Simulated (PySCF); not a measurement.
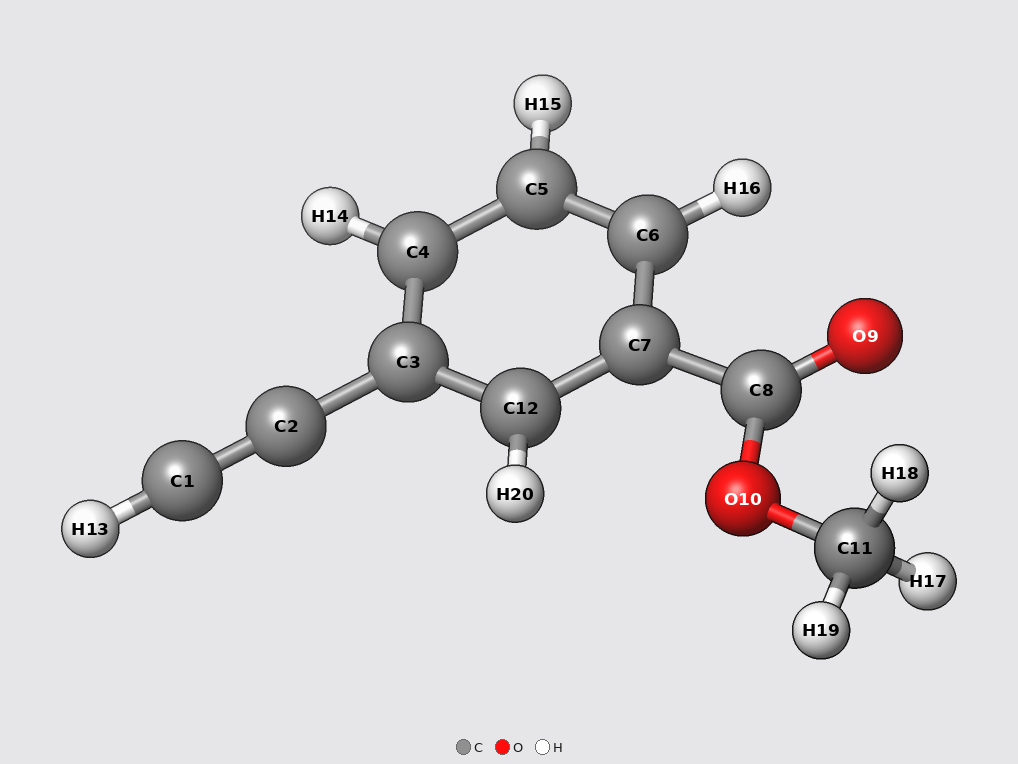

The geometry was computed by an optimisation with PBE0-D3(BJ)/def2-SVP. No frequency run is at hand to confirm it as a minimum. Electric field gradients from the ground-state density, PBE0/pcSseg-1 in acetonitrile (IEF-PCM) (PySCF 2.14.0), non-relativistic apart from any core potentials.

Give the largest field-gradient component, the quadrupole coupling constant and the asymmetry for 17O at O9 (Q = −25.6 mb), 17O at O10 (Q = −25.6 mb), 2H at H13 (Q = 2.86 mb), 2H at H14 (Q = 2.86 mb).

```
atom  V_zz (a.u.)  e²qQ/h (MHz)     η
  O9       −1.555          9.35  0.06
 O10        1.688        −10.16  0.37
 H13        0.337         0.226  0.01
 H14        0.297         0.200  0.06
```

The PBE0/pcSseg-1 NMR shielding run behind this (20 atoms in its input) took 2.2 min (wall time) on one thread (processor not recorded).
